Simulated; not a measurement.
## Single-point calculation of SiNCl₃O

SiNCl₃O, SMILES Cl[Si]Cl.O=NCl, computed with CAM-B3LYP/pcseg-1, RKS.

The geometry comes from this level: GFN2-xTB.

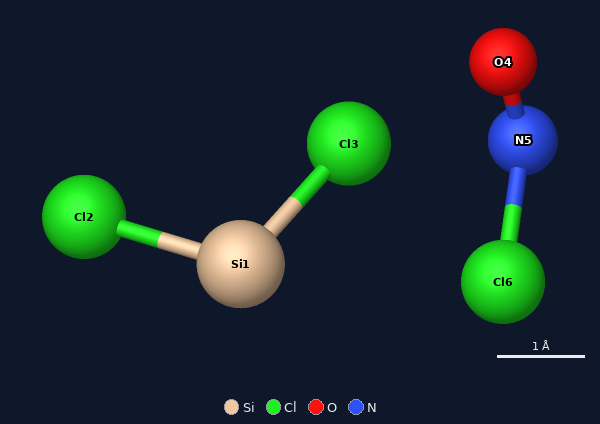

Figure 1. The input geometry (ball-and-stick view, seen at a tilt; atoms are numbered from 1 in the order of the input).

### Input file
```yaml
crystal:
  periodic: [false, false, false]
  atoms:
    - {symbol: Si, position_ang: [1.315900, -1.104570, -0.354270]}
    - {symbol: Cl, position_ang: [2.943460, -1.690990, 0.728780]}
    - {symbol: Cl, position_ang: [-0.031190, -0.697970, 1.171070]}
    - {symbol: O, position_ang: [-1.246750, 2.026270, 0.255760]}
    - {symbol: N, position_ang: [-1.647470, 0.972350, -0.038850]}
    - {symbol: Cl, position_ang: [-1.333950, 0.494910, -1.762480]}
basis:
  gaussian:
    orbitals: pcseg-1.json
hamiltonian:
  xc: {name: CAM-B3LYP}
```

Hardware: 1 thread of Intel Xeon @ 2.50GHz (Skylake/Cascade Lake), 189 GiB of memory available, shared host.

Launch command:
```bash
dft run in.yaml --threads 1 --pin off --max-ram 2610MiB --events-out events.jsonl --progress --plain --runs-dir runs
```

### Log
```
Functional definition: CAM-B3LYP
  name "CAM-B3LYP"
  parameter alpha = 0.19
  parameter beta = 0.46
  parameter omega = 0.33/bohr
  parameter ac = 0.81
  exchange = (1 - alpha - beta)*b88_x + beta*b88_x_sr(omega) + alpha*exact_x + beta*exact_x_lr(omega)
  correlation = (1 - ac)*vwn5_c + ac*lyp_c
926 factors; integrals over basis functions are off by at most 1.1e-3 eV
276 factors; integrals over basis functions are off by at most 7.1e-6 eV
mean field evaluation 1: about -48976.6051 eV, gradient 3.3e1 eV
mean field evaluation 2: about -48973.3327 eV, gradient 5.7e1 eV
mean field evaluation 4: about -48978.7900 eV, gradient 2.3e0 eV
mean field evaluation 8: about -48978.9800 eV, gradient 4.7e-1 eV
mean field evaluation 16: about -48978.9808 eV, gradient 3.2e-4 eV
mean field -48978.98077976 eV, -1799.9443445105 hartree, gradient 3.4e-5 eV, S^2 0.000000; 0 other end points of the search recorded, 0 dependent functions left out
reference -48978.98089928 eV, -1799.9443489027 hartree; 40, 40 occupied and 60, 60 virtual orbitals, 926 factors
Total energy: -48978.98089928 eV, -1799.9443489027 hartree
```

### Key numbers

- outcome: converged
- total energy: −1799.944349 hartree
- basis functions: 100
- SCF solution under orbital rotations: stable
- wall time: 11 s
- peak memory: 0.25 GiB
